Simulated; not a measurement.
Geometry relaxation of SmS

SmS (Fm-3m, 4 atoms in the cell), set up with DFT, r2SCAN, plane waves, norm-conserving potentials, Ueff = 6 eV on Sm f.

The structure is a generated one, with these elements put on the sites of a known structure type; it need not be a known phase.

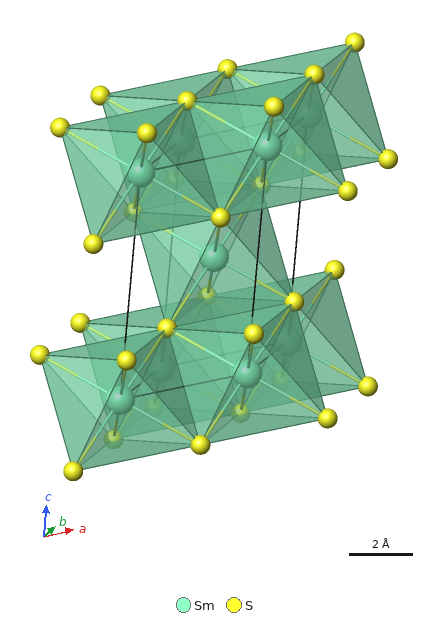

Figure 1. The starting structure (polyhedral view of the reduced cell, seen slightly off an axis; polyhedra are completed across the faces of the cell).

Input file:
```yaml
crystal:
  lattice:
    - [5.95296629, 2.97648315, 2.97648315]
    - [2.97648315, 5.95296629, 2.97648315]
    - [2.97648315, 2.97648315, 5.95296629]
  atoms:
    - { symbol: Sm, position: [0.0, 0.0, 0.0], spin: 5.7 }
    - { symbol: Sm, position: [0.5, 0.5, 0.5], spin: 5.7 }
    - { symbol: S, position: [0.25, 0.25, 0.25] }
    - { symbol: S, position: [0.75, 0.75, 0.75] }
kpoints:
  mp_grid: { grid: [5, 5, 5], shift: [0, 0, 0] }
magnetization:
  spin_polarized: true
scf:
  occupations: { method: fermi_dirac }
hamiltonian:
  pseudopotentials: { kind: nc, accuracy: standard }
  xc: r2scan
  hubbard: { sites: [{ species: Sm, l: f, u_eff: 6.0 }], double_counting: fll }
basis:
  ecutwfc: 500
output:
  forces: true
  stress: true
  eigenvalues: true
relax:
  max_steps: 40
  cell: {}
```

Machine: 1 thread of Intel Xeon (Granite Rapids), 192 GiB of memory available, shared host.

Launched with:
```bash
dft run input.yaml --threads 1 --pin off --max-ram 2560MiB --backend cpu --events-out ev --progress --plain --runs-dir out
```

What the program printed:
```
Error: no pseudopotential record for Sm at [file] Nothing was run.
  By this build's list the table `kind: nc`, `accuracy: standard` of `hamiltonian.pseudopotentials` has no Sm in this build's library.
Fix: take Sm from another table that serves this run, or name a record of your own for Sm alone.
  `kind`, and `accuracy` or `source` (`level` with this project's own files alone, `core` of norm-conserving files with no table named), under `hamiltonian.pseudopotentials` apply to every element of the deck. For PBE this build's library has files of Sm, which may not all serve this run, under
    kind: nc       accuracy: lanthanide_3plus (`lanthanide_3plus` for 3+ ions alone)
    kind: paw      source: dft or jth, or accuracy: standard or stringent (the limits of `source: dft`: that key's Limitations)
  To change Sm alone, name a record of the deck's `kind` under `hamiltonian.pseudopotentials.paw`, as `Sm: <path>` (`python -m dft.pseudopotential add <file.upf> <file.paw>` makes one from a UPF file).
  `python` is the interpreter of the environment that holds the engine's wheel, or a checkout's `.venv/bin/python`.
```

What the run reported:

| quantity | value |
| --- | --- |
| outcome | refused by the program |
| space group (tolerance 0.01 Å) | Fm-3m (225) |

What went wrong:

Settings chosen away from the usual ones: hamiltonian.pseudopotentials set to {"kind": "nc", "accuracy": "standard"} (from {"kind": "paw"}); hamiltonian.hubbard set to {"sites": [{"species": "Sm", "l": "f", "u_eff": 6.0}], "double_counting": "fll"}. The program refused the input: “no pseudopotential record for Sm at [file] Nothing was run. By this build's list the table `kind: nc`, `accuracy: standard` of `hamiltonian.pseudopotentials` has no Sm in this build's library. Fix: take Sm from another table that serves this run, or name a record of your own for Sm alone …”

The run behind this (4 atoms in its input) lasted 0.03 s of wall time on one thread of Intel Xeon 6975P-C (Granite Rapids). The machine was shared with other jobs. The program was a development build.
